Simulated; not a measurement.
# CH6NSi: geometry relaxation

The run: geometry relaxation of CH6NSi, multiplicity 2. Method and program: B3LYP/def2-SVP, UKS.

Figures and captions count atoms from 1; the log counts them from 0 in places.

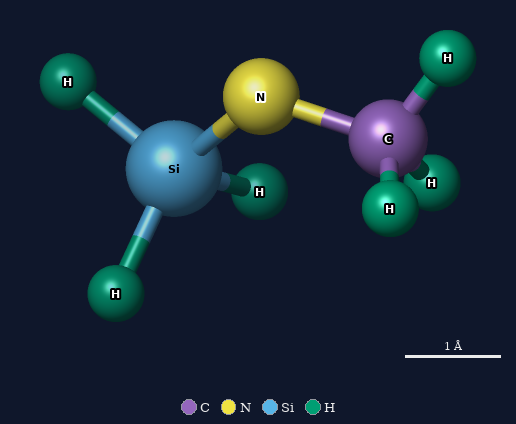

The starting structure (ball-and-stick view, seen at a tilt). Bond lengths as drawn: C–H 1.09 to 1.10 Å, C–N 1.44 Å, H–Si 1.49 to 1.50 Å and N–Si 1.72 Å.

## Key numbers

```tsv
quantity	value
outcome	converged
total energy	−385.754427 hartree
basis functions	76
largest force	0.007 eV/Å
⟨S²⟩	0.754
SCF solution under orbital rotations	stable
dipole moment	1.33 D
hardware	1 thread of Arm Neoverse V1, 24 GiB of memory available, shared host
wall time	66 s
peak memory	0.18 GiB
```

## The input
```yaml
crystal:
  periodic: [false, false, false]
  atoms:
    - {symbol: C, position_ang: [-0.853400, 1.051500, -0.567400]}
    - {symbol: N, position_ang: [-0.064300, 0.101400, 0.176900]}
    - {symbol: Si, position_ang: [-0.404400, -1.580400, 0.101900]}
    - {symbol: H, position_ang: [-0.416100, 1.292500, -1.548500]}
    - {symbol: H, position_ang: [-0.947500, 1.991500, -0.009400]}
    - {symbol: H, position_ang: [-1.860700, 0.663700, -0.735400]}
    - {symbol: H, position_ang: [0.068700, -2.275300, -1.137100]}
    - {symbol: H, position_ang: [-1.879700, -1.752300, 0.167000]}
    - {symbol: H, position_ang: [0.265600, -2.234700, 1.256700]}
basis:
  gaussian: {orbitals: def2-SVP}
total_charge: 0
magnetization: {spin_polarized: true, initial_magnetization: 1}
hamiltonian: {xc: {name: B3LYP}}
relax: {}
```

Command:
```bash
dft run in.yaml --threads 1 --pin off --max-ram 3480MiB --events-out events.jsonl --progress --plain --runs-dir runs
```

## Log
```
The last accepted step is kept in runs//last_step.txt (removed where the run ends without a failure and the disk answers)
Functional definition: B3LYP
  name "B3LYP"
  parameter a0 = 0.2
  parameter ax = 0.72
  parameter ac = 0.81
  exchange = (1 - a0 - ax)*slater_x + ax*b88_x + a0*exact_x
  correlation = (1 - ac)*vwn_rpa_c + ac*lyp_c
828 factors; integrals over basis functions are off by at most 6.4e-4 eV
mean field evaluation 1: about -10491.9990 eV, gradient 3.1e1 eV
mean field evaluation 2: about -10485.7493 eV, gradient 4.7e1 eV
mean field evaluation 4: about -10496.7383 eV, gradient 3.2e0 eV
mean field evaluation 8: about -10496.7947 eV, gradient 1.2e-1 eV
mean field evaluation 16: about -10496.7949 eV, gradient 6.2e-4 eV
mean field -10496.79488955 eV, -385.7500972079 hartree, gradient 1.7e-5 eV, S^2 0.753644; 2 other end points of the search recorded, 0 dependent functions left out
the calculation of the forces begins
reference -10496.79512690 eV, -385.7501059304 hartree; 17, 16 occupied and 59, 60 virtual orbitals, 828 factors
relax step   1: F+E_penalty+E_count = -10496.79488955 eV  Δ(F+E_penalty+E_count) = +0.000e0 eV  max|allowed force component| = 1.329e0 eV/Å  Δτ_max = 0.0000 Å  (48 SCF iters, accepted)
these checks for a lower state are left out or cut short: starts, cluster_reference, orbital_swaps, neighbouring_geometries, increment
828 factors; integrals over basis functions are off by at most 6.5e-4 eV
mean field evaluation 32: about -10496.8712 eV, gradient 7.2e-2 eV
mean field -10496.88144202 eV, -385.7532779526 hartree, gradient 2.0e-5 eV, S^2 0.753728; 0 other end points of the search recorded, 0 dependent functions left out
[... from here on the field's lines of each further geometry are left out, up to the last ...]
relax step   2: F+E_penalty+E_count = -10496.88144202 eV  Δ(F+E_penalty+E_count) = -8.655e-2 eV  max|allowed force component| = 7.092e-1 eV/Å  Δτ_max = 0.0859 Å  (35 SCF iters, accepted)
relax step   3: F+E_penalty+E_count = -10496.90200399 eV  Δ(F+E_penalty+E_count) = -2.056e-2 eV  max|allowed force component| = 1.278e-1 eV/Å  Δτ_max = 0.0965 Å  (34 SCF iters, accepted)
relax step   4: F+E_penalty+E_count = -10496.90514032 eV  Δ(F+E_penalty+E_count) = -3.136e-3 eV  max|allowed force component| = 4.947e-2 eV/Å  Δτ_max = 0.0315 Å  (36 SCF iters, accepted)
relax step   5: F+E_penalty+E_count = -10496.90463482 eV  Δ(F+E_penalty+E_count) = +5.055e-4 eV  max|allowed force component| = 1.211e-1 eV/Å  Δτ_max = 0.0927 Å  (34 SCF iters, rejected (line search))
relax step   6: F+E_penalty+E_count = -10496.90709175 eV  Δ(F+E_penalty+E_count) = -1.951e-3 eV  max|allowed force component| = 3.558e-2 eV/Å  Δτ_max = 0.0440 Å  (34 SCF iters, accepted)
relax step   7: F+E_penalty+E_count = -10496.90987540 eV  Δ(F+E_penalty+E_count) = -2.784e-3 eV  max|allowed force component| = 5.498e-2 eV/Å  Δτ_max = 0.0999 Å  (34 SCF iters, accepted)
relax step   8: F+E_penalty+E_count = -10496.90852288 eV  Δ(F+E_penalty+E_count) = +1.353e-3 eV  max|allowed force component| = 2.002e-1 eV/Å  Δτ_max = 0.1011 Å  (34 SCF iters, rejected (line search))
relax step   9: F+E_penalty+E_count = -10496.91002084 eV  Δ(F+E_penalty+E_count) = -1.454e-4 eV  max|allowed force component| = 1.774e-1 eV/Å  Δτ_max = 0.0505 Å  (34 SCF iters, accepted)
relax step  10: F+E_penalty+E_count = -10496.91186864 eV  Δ(F+E_penalty+E_count) = -1.848e-3 eV  max|allowed force component| = 3.028e-2 eV/Å  Δτ_max = 0.0415 Å  (35 SCF iters, accepted)
relax step  11: F+E_penalty+E_count = -10496.91208090 eV  Δ(F+E_penalty+E_count) = -2.123e-4 eV  max|allowed force component| = 4.688e-2 eV/Å  Δτ_max = 0.0282 Å  (34 SCF iters, accepted)
relax step  12: F+E_penalty+E_count = -10496.91236256 eV  Δ(F+E_penalty+E_count) = -2.817e-4 eV  max|allowed force component| = 2.197e-2 eV/Å  Δτ_max = 0.0262 Å  (36 SCF iters, accepted)
relax step  13: F+E_penalty+E_count = -10496.91241695 eV  Δ(F+E_penalty+E_count) = -5.439e-5 eV  max|allowed force component| = 1.700e-2 eV/Å  Δτ_max = 0.0099 Å  (31 SCF iters, accepted)
relax step  14: F+E_penalty+E_count = -10496.91244305 eV  Δ(F+E_penalty+E_count) = -2.610e-5 eV  max|allowed force component| = 1.197e-2 eV/Å  Δτ_max = 0.0104 Å  (30 SCF iters, accepted)
the calculation of the forces begins
reference -10496.91270936 eV, -385.7544270062 hartree; 17, 16 occupied and 59, 60 virtual orbitals, 828 factors
relax step  15: F+E_penalty+E_count = -10496.91247099 eV  Δ(F+E_penalty+E_count) = -2.794e-5 eV  max|allowed force component| = 6.491e-3 eV/Å  Δτ_max = 0.0053 Å  (27 SCF iters, accepted)
```

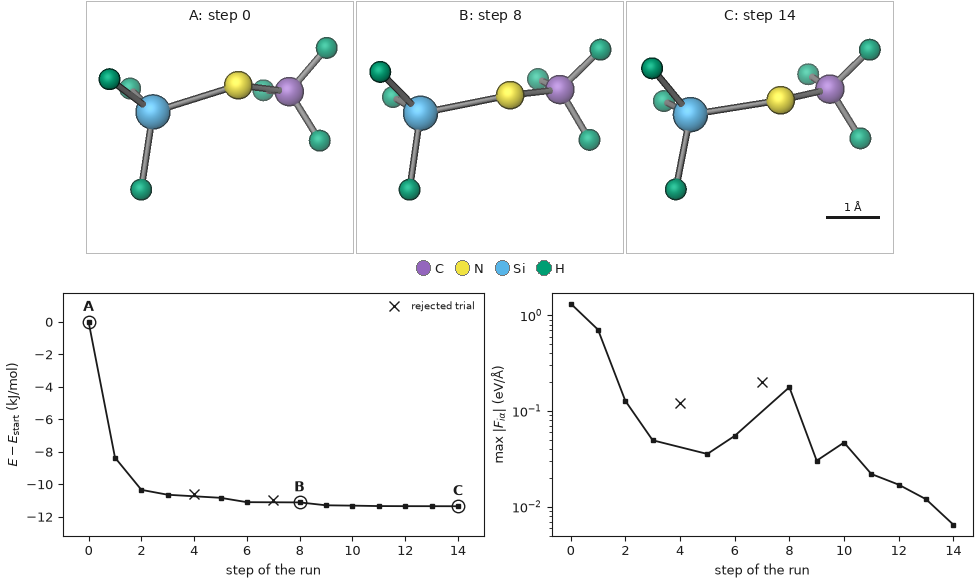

Frames of the relaxation (ball-and-stick view, seen at a tilt) above the curves, on which the letters mark them (the first geometry is step 0 here and step 1 in the log).

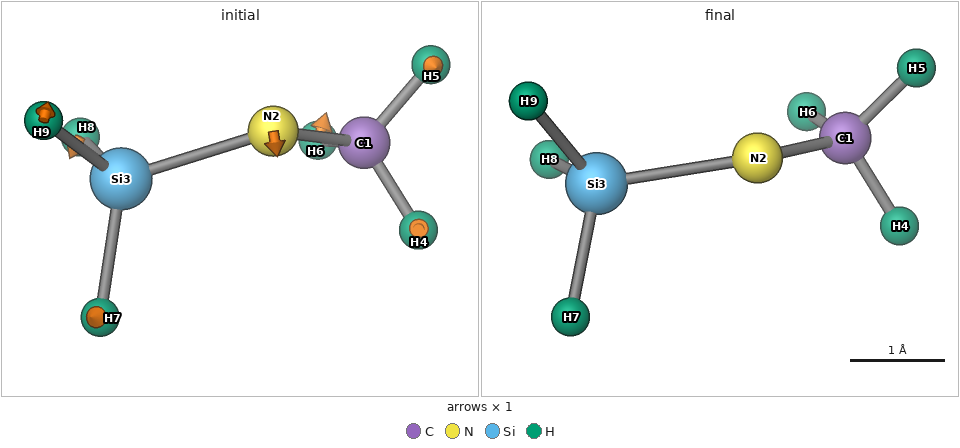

Before (left) and after (right) the relaxation, at one scale (ball-and-stick view, seen at a tilt). The orange arrows give the displacements, at true length. The energy falls by 11.3 kJ/mol in 14 geometry steps. The largest force component goes from 1.3 to 0.0065 eV/Å. The line search rejected the trial steps at points 4, 7 (counted from 0) and went back. H6 moves most after the best rigid fit: 0.32 Å. By element the largest moves are H 0.32 Å, N 0.29 Å, Si 0.07 Å, C 0.05 Å. Among the contacts that change: N2–Si3 1.717 → 1.753 Å, C1–N2 1.442 → 1.422 Å, C1–H6 1.092 → 1.110 Å, Si3–H8 1.487 → 1.501 Å. Among the angles that change: N2–Si3–H7 115.3° → 107.6°, N2–Si3–H8 107.9° → 114.5°, N2–C1–H6 110.5° → 116.9°. (Atoms are counted from 1 in the order of the input.)

```
828 factors; integrals over basis functions are off by at most 6.3e-4 eV
mean field -10496.91247099 eV, -385.7544182460 hartree, gradient 2.3e-5 eV, S^2 0.753979; 3 other end points of the search recorded, 0 dependent functions left out
the calculation of the forces begins
reference -10496.91270936 eV, -385.7544270062 hartree; 17, 16 occupied and 59, 60 virtual orbitals, 828 factors
Total energy: -10496.91270936 eV, -385.7544270062 hartree
Atom 0 at    -0.887551     1.079111    -0.536403 Å, force    -0.000226    -0.000941     0.006491 eV/Å
Atom 1 at     0.000276     0.055388    -0.105582 Å, force     0.004885    -0.004326    -0.001036 eV/Å
Atom 2 at    -0.410761    -1.640140     0.067394 Å, force    -0.001581     0.001738     0.002701 eV/Å
Atom 3 at    -0.643029     1.330063    -1.592534 Å, force    -0.000617     0.002806    -0.004483 eV/Å
Atom 4 at    -0.700720     2.019017     0.019255 Å, force    -0.002529    -0.003476    -0.002764 eV/Å
Atom 5 at    -1.973190     0.849177    -0.501702 Å, force     0.000453     0.002903    -0.000146 eV/Å
Atom 6 at     0.304912    -2.390785    -1.008593 Å, force    -0.000417     0.002860     0.002190 eV/Å
Atom 7 at    -1.878933    -1.938537    -0.026643 Å, force    -0.001086    -0.001056    -0.001819 eV/Å
Atom 8 at     0.097197    -2.105393     1.389508 Å, force     0.001117    -0.000509    -0.001132 eV/Å
Dipole moment:    -0.232373     0.103289    -0.107917 e Å
```

## Trajectory as extended XYZ (Å, eV, eV/Å), 15 frames, from step=1 to step=15
```
9
Properties=species:S:1:pos:R:3:forces:R:3 step=1 energy=-10496.79489
C    -0.8534    1.0515   -0.5674    0.0353  -0.5302   0.8433
N    -0.0643    0.1014    0.1769    0.4073   1.3287  -0.4909
Si   -0.4044   -1.5804    0.1019    0.0013  -1.0291   0.2270
H    -0.4161    1.2925   -1.5485    0.2566  -0.0573  -0.1748
H    -0.9475    1.9915   -0.0094    0.1352   0.3190   0.0227
H    -1.8607    0.6637   -0.7354   -0.5967   0.0500  -0.3905
H     0.0687   -2.2753   -1.1371    0.0755   0.1646  -0.1122
H    -1.8797   -1.7523    0.1670   -0.2500  -0.1555   0.0588
H     0.2656   -2.2347    1.2567   -0.0643  -0.0902   0.0166
9
Properties=species:S:1:pos:R:3:forces:R:3 step=2 energy=-10496.88144
C    -0.8740    1.0567   -0.5603    0.0626  -0.2625   0.4890
N    -0.0721    0.1070    0.1624    0.1090   0.7092  -0.3174
Si   -0.4011   -1.5979    0.1190   -0.2188  -0.5248   0.0643
H    -0.4112    1.2590   -1.5457    0.1047  -0.0228  -0.0824
H    -0.8967    2.0278   -0.0309    0.0245   0.0102  -0.0605
H    -1.9140    0.7291   -0.7513   -0.0974   0.0522  -0.0988
H     0.0997   -2.2273   -1.1486    0.0379   0.1147   0.0169
H    -1.8806   -1.8252    0.1899   -0.0419  -0.0958   0.0025
H     0.2581   -2.2713    1.2702    0.0194   0.0196  -0.0136
9
Properties=species:S:1:pos:R:3:forces:R:3 step=3 energy=-10496.90200
C    -0.8793    1.0602   -0.5514    0.0211   0.0091  -0.0099
N    -0.0716    0.1070    0.1365   -0.1278   0.0043   0.0011
Si   -0.4348   -1.6128    0.1342    0.0768  -0.0476  -0.0728
H    -0.4095    1.2335   -1.5464   -0.0366   0.0395   0.0083
H    -0.8494    2.0474   -0.0461   -0.0165  -0.0840  -0.0451
H    -1.9397    0.7798   -0.7465    0.1032   0.0342   0.0564
H     0.1306   -2.1751   -1.1388   -0.0711   0.0038   0.0381
H    -1.9086   -1.9175    0.1925    0.1141   0.0216  -0.0031
H     0.2705   -2.2646    1.2708   -0.0634   0.0191   0.0270
9
Properties=species:S:1:pos:R:3:forces:R:3 step=4 energy=-10496.90514
C    -0.8784    1.0614   -0.5517    0.0130   0.0076   0.0067
N    -0.0702    0.1072    0.1308   -0.0251  -0.0474  -0.0129
Si   -0.4205   -1.6157    0.1269   -0.0456   0.0105  -0.0012
H    -0.4218    1.2409   -1.5511   -0.0175   0.0077  -0.0003
H    -0.8460    2.0448   -0.0452    0.0017  -0.0002  -0.0025
H    -1.9390    0.7836   -0.7313    0.0196  -0.0011   0.0071
H     0.1257   -2.1883   -1.1470    0.0203  -0.0032   0.0495
H    -1.8898   -1.9193    0.1817    0.0131   0.0147  -0.0111
H     0.2482   -2.2567    1.2916    0.0206   0.0113  -0.0354
9
Properties=species:S:1:pos:R:3:forces:R:3 step=5 energy=-10496.90464 accepted=F
C    -0.8822    1.0674   -0.5567    0.0468  -0.0053   0.0145
N    -0.0443    0.0888    0.0438    0.0223  -0.0454   0.1211
Si   -0.4199   -1.6202    0.1202   -0.1035  -0.0429  -0.0241
H    -0.4610    1.2828   -1.5642   -0.0612   0.0984   0.0038
H    -0.8177    2.0239    0.0010   -0.0232  -0.0153  -0.0987
H    -1.9499    0.7966   -0.6976    0.0034   0.0332   0.0071
H     0.1576   -2.2317   -1.1147    0.0560  -0.0761  -0.0062
H    -1.8893   -1.9329    0.1467    0.0142   0.0390  -0.0014
H     0.2149   -2.2168    1.3262    0.0451   0.0144  -0.0161
9
Properties=species:S:1:pos:R:3:forces:R:3 step=6 energy=-10496.90709
C    -0.8801    1.0650   -0.5526    0.0200  -0.0185   0.0356
N    -0.0628    0.0984    0.1004    0.0030   0.0085  -0.0201
Si   -0.4228   -1.6192    0.1215   -0.0067  -0.0140   0.0090
H    -0.4437    1.2592   -1.5578   -0.0105   0.0110  -0.0042
H    -0.8332    2.0393   -0.0301    0.0024   0.0110  -0.0098
H    -1.9445    0.7928   -0.7120   -0.0097   0.0025  -0.0053
H     0.1491   -2.2190   -1.1258    0.0048  -0.0023   0.0001
H    -1.8927   -1.9167    0.1621   -0.0024  -0.0046  -0.0090
H     0.2389   -2.2420    1.2990   -0.0010   0.0064   0.0037
9
Properties=species:S:1:pos:R:3:forces:R:3 step=7 energy=-10496.90987
C    -0.8856    1.0705   -0.5480    0.0526  -0.0044   0.0116
N    -0.0345    0.0795    0.0208   -0.0458   0.0550  -0.0167
Si   -0.4190   -1.6290    0.1059    0.0177  -0.0168  -0.0250
H    -0.5185    1.2851   -1.5781   -0.0326   0.0089   0.0416
H    -0.7820    2.0320   -0.0071   -0.0022  -0.0177  -0.0303
H    -1.9654    0.8217   -0.6339    0.0424  -0.0156   0.0064
H     0.2138   -2.2826   -1.0839   -0.0122  -0.0057   0.0174
H    -1.8909   -1.9203    0.0889    0.0022  -0.0183   0.0063
H     0.1903   -2.1990    1.3401   -0.0223   0.0145  -0.0112
9
Properties=species:S:1:pos:R:3:forces:R:3 step=8 energy=-10496.90852 accepted=F
C    -0.8884    1.0780   -0.5451    0.0597  -0.0061  -0.0308
N    -0.0076    0.0627   -0.0619   -0.1556   0.1255  -0.0376
Si   -0.4166   -1.6356    0.0868    0.1006  -0.1055  -0.0393
H    -0.5890    1.3193   -1.5960   -0.0647  -0.0008   0.2002
H    -0.7364    2.0221    0.0218   -0.0103  -0.0967  -0.1139
H    -1.9787    0.8434   -0.5620    0.1702  -0.0091   0.0072
H     0.2731   -2.3514   -1.0395   -0.0723   0.0408   0.0819
H    -1.8882   -1.9292    0.0251    0.0226  -0.0026   0.0042
H     0.1399   -2.1515    1.3754   -0.0501   0.0543  -0.0720
9
Properties=species:S:1:pos:R:3:forces:R:3 step=9 energy=-10496.91002
C    -0.8782    1.0755   -0.5419   -0.1774  -0.0176  -0.0210
N    -0.0208    0.0754   -0.0115    0.0804  -0.0343  -0.0061
Si   -0.4194   -1.6305    0.0901    0.0464  -0.0008   0.0251
H    -0.5634    1.3006   -1.5856    0.0341  -0.0214   0.0076
H    -0.7602    2.0361   -0.0038    0.0310  -0.0155   0.0152
H    -1.9581    0.8175   -0.5859   -0.0022   0.0689  -0.0131
H     0.2412   -2.3191   -1.0624   -0.0034   0.0112  -0.0014
H    -1.8893   -1.9309    0.0516   -0.0034   0.0187  -0.0127
H     0.1564   -2.1667    1.3541   -0.0055  -0.0091   0.0064
9
Properties=species:S:1:pos:R:3:forces:R:3 step=10 energy=-10496.91187
C    -0.8860    1.0730   -0.5399    0.0298   0.0204   0.0028
N    -0.0062    0.0681   -0.0496   -0.0303   0.0015  -0.0026
Si   -0.4135   -1.6322    0.0846    0.0077  -0.0204  -0.0192
H    -0.5974    1.3062   -1.5890    0.0033  -0.0016  -0.0076
H    -0.7338    2.0254    0.0041   -0.0122   0.0053   0.0021
H    -1.9694    0.8312   -0.5510   -0.0028  -0.0025   0.0103
H     0.2680   -2.3410   -1.0421    0.0017  -0.0094   0.0056
H    -1.8845   -1.9241    0.0164    0.0018   0.0029   0.0044
H     0.1309   -2.1487    1.3712    0.0010   0.0039   0.0043
9
Properties=species:S:1:pos:R:3:forces:R:3 step=11 energy=-10496.91208
C    -0.8860    1.0778   -0.5410   -0.0278  -0.0126   0.0299
N    -0.0101    0.0619   -0.0699    0.0469   0.0036  -0.0050
Si   -0.4120   -1.6379    0.0776   -0.0138   0.0084   0.0036
H    -0.6080    1.3196   -1.5911   -0.0024   0.0029   0.0052
H    -0.7263    2.0231    0.0139    0.0151   0.0003  -0.0120
H    -1.9704    0.8409   -0.5379   -0.0126   0.0055  -0.0193
H     0.2802   -2.3640   -1.0313   -0.0014   0.0052   0.0058
H    -1.8821   -1.9308    0.0067   -0.0058  -0.0141  -0.0046
H     0.1229   -2.1327    1.3775    0.0019   0.0008  -0.0036
9
Properties=species:S:1:pos:R:3:forces:R:3 step=12 energy=-10496.91236
C    -0.8871    1.0788   -0.5377   -0.0048  -0.0043   0.0038
N    -0.0031    0.0583   -0.0892   -0.0099   0.0154  -0.0102
Si   -0.4121   -1.6390    0.0724    0.0124  -0.0098  -0.0061
H    -0.6305    1.3234   -1.5934   -0.0039  -0.0044   0.0220
H    -0.7096    2.0225    0.0151    0.0026  -0.0127  -0.0107
H    -1.9734    0.8476   -0.5144    0.0191   0.0011  -0.0036
H     0.2967   -2.3789   -1.0173   -0.0108   0.0108   0.0122
H    -1.8812   -1.9358   -0.0157    0.0054  -0.0029   0.0027
H     0.1084   -2.1190    1.3849   -0.0102   0.0069  -0.0101
9
Properties=species:S:1:pos:R:3:forces:R:3 step=13 energy=-10496.91242
C    -0.8872    1.0788   -0.5365    0.0012   0.0011  -0.0031
N    -0.0007    0.0576   -0.0953   -0.0141   0.0050  -0.0068
Si   -0.4109   -1.6392    0.0698    0.0020  -0.0083   0.0029
H    -0.6373    1.3239   -1.5935   -0.0033  -0.0018   0.0149
H    -0.7044    2.0219    0.0152   -0.0019  -0.0079  -0.0067
H    -1.9735    0.8487   -0.5070    0.0170   0.0000   0.0011
H     0.3010   -2.3823   -1.0150   -0.0050   0.0064   0.0126
H    -1.8794   -1.9381   -0.0208    0.0022   0.0024  -0.0041
H     0.1008   -2.1133    1.3877    0.0019   0.0032  -0.0108
9
Properties=species:S:1:pos:R:3:forces:R:3 step=14 energy=-10496.91244
C    -0.8873    1.0788   -0.5359    0.0050  -0.0021  -0.0005
N     0.0001    0.0550   -0.1038   -0.0037   0.0109   0.0008
Si   -0.4117   -1.6400    0.0684    0.0015   0.0047  -0.0069
H    -0.6460    1.3259   -1.5938    0.0009  -0.0017  -0.0003
H    -0.6979    2.0203    0.0155    0.0026   0.0062   0.0043
H    -1.9730    0.8512   -0.4972   -0.0064  -0.0036  -0.0009
H     0.3069   -2.3863   -1.0073    0.0052  -0.0120  -0.0103
H    -1.8791   -1.9397   -0.0305   -0.0032  -0.0009   0.0044
H     0.0963   -2.1074    1.3892   -0.0020  -0.0016   0.0093
9
Properties=species:S:1:pos:R:3:forces:R:3 step=15 energy=-10496.91247
C    -0.8876    1.0791   -0.5364   -0.0002  -0.0009   0.0065
N     0.0003    0.0554   -0.1056    0.0049  -0.0043  -0.0010
Si   -0.4108   -1.6401    0.0674   -0.0016   0.0017   0.0027
H    -0.6430    1.3301   -1.5925   -0.0006   0.0028  -0.0045
H    -0.7007    2.0190    0.0193   -0.0025  -0.0035  -0.0028
H    -1.9732    0.8492   -0.5017    0.0005   0.0029  -0.0001
H     0.3049   -2.3908   -1.0086   -0.0004   0.0029   0.0022
H    -1.8789   -1.9385   -0.0266   -0.0011  -0.0011  -0.0018
H     0.0972   -2.1054    1.3895    0.0011  -0.0005  -0.0011
```

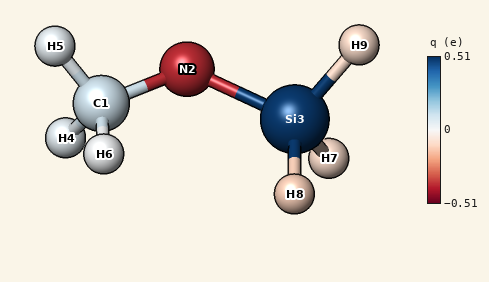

Mulliken charges, as the colour of each atom (ball-and-stick view, seen at a tilt; atoms are numbered from 1 in the order of the input). By element: C +0.10, N −0.38, Si +0.49 and H −0.12 to +0.04 e.
